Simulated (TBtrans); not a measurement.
# 13 atomic layers of ZnTe(001), Te-terminated, between W(100) leads: one junction, two ways to compute it

The conductance of 13 atomic layers of ZnTe(001), Te-terminated, between W(100) leads, counted for one cell of the surface net, at zero bias, for electrons of each energy, on one geometry (PBE, SIESTA), by DZP basis; SZP basis. SZ, SZP and DZP are atomic-orbital bases of growing size. To fit on one net, parts of the stack are strained in the plane by up to 2.9 %. Spin–orbit coupling is left out. Both spins are treated alike.

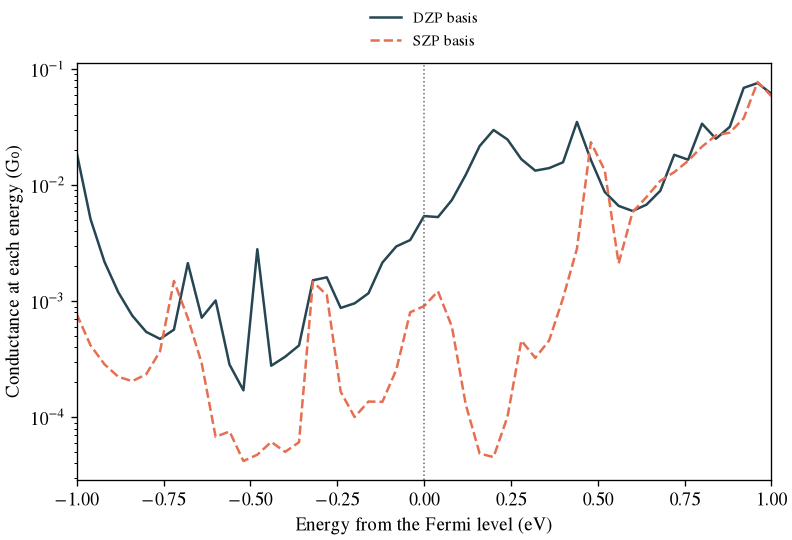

| run | conductance at the Fermi level (G₀ = 2e²/h) |
| --- | --- |
| DZP basis | 0.00541 |
| SZP basis | 0.000908 |

At the Fermi level the largest conductance, 0.00541 G₀ (DZP basis), is 6.0 times the smallest, 0.000908 G₀ (SZP basis). Elsewhere in the window they part by up to a factor of 660. Peaks and dips narrower than the step between energies can be missed or misdrawn. PBE makes the gap of a semiconductor too small, which as a rule lets too much through.

Measured cost of this study's runs, whether or not they are used above (TBtrans, transmission, PBE, Zn6Te7W26, 39 atoms, k-mesh 6×6×2, transverse mesh 12×12), all on 4 MPI ranks of Arm Neoverse V1, shared host:

| basis | wall time |
| --- | --- |
| DZP | 6.4 min |
| SZP | 2.2 min |

Each time is that of one step. Some steps read the files of earlier runs, which need not all be listed here.
